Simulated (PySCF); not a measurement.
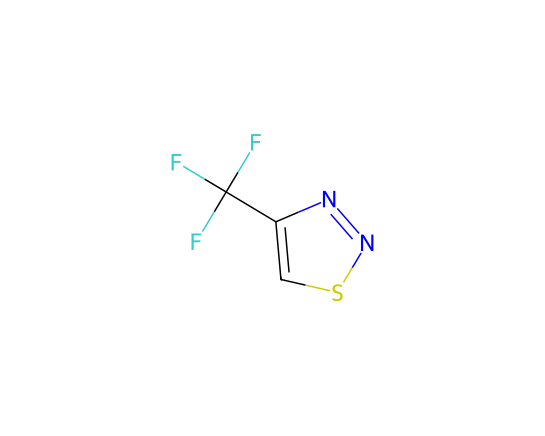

Source: calculation with PySCF.

2D structure.

Question: Give its SMILES.

Answer: FC(F)(F)c1csnn1

Question: Give the formula, hydrogens included.

Answer: C3HF3N2S.

Question: An optimisation with GFN2-xTB gave a structure of which point group?

Answer: Cs.

Cost: the TDDFT B3LYP/def2-SVPD run behind this (10 atoms in its input) took 96 s on one thread (processor not recorded).
